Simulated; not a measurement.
# Layer-resolved density of states of 1T-NbSSe bilayer

The density of states of 1T-NbSSe bilayer, projected onto the atoms of each layer (PBE-D3(BJ), 24 × 24 k-points in the plane). Symbols along the top name the layers, the dashed line is the Fermi level. The brightest or darkest 1 % of values share one colour.

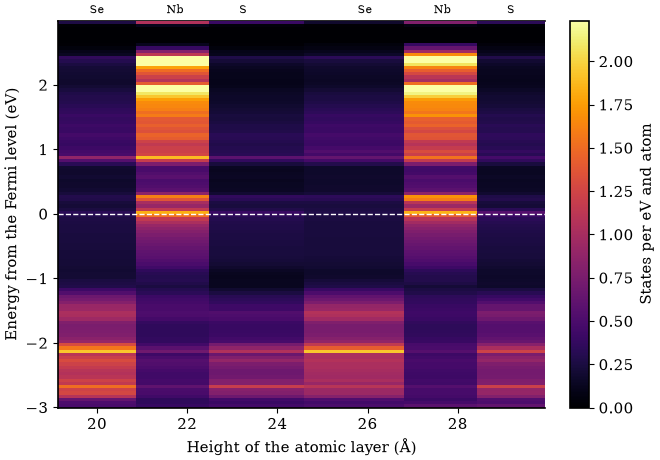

Within 1 eV of the Fermi level the Nb layers at 21.7 and 27.7 Å have the most states, 0.83 per eV and atom, and the S layers at 23.2 and 29.2 Å the fewest, 0.24. Whether such a sheet can be made isn't tested here.

Unless a measurement is named, the values are calculated.

Measured cost: 72 s on 4 threads of Intel Xeon Platinum 8259CL at 2.50GHz (Skylake/Cascade Lake), shared host (SCF, bands and DOS, PBE-D3(BJ), NbSeS, 6 atoms, k-mesh 24×24×1, cutoff 420 eV).
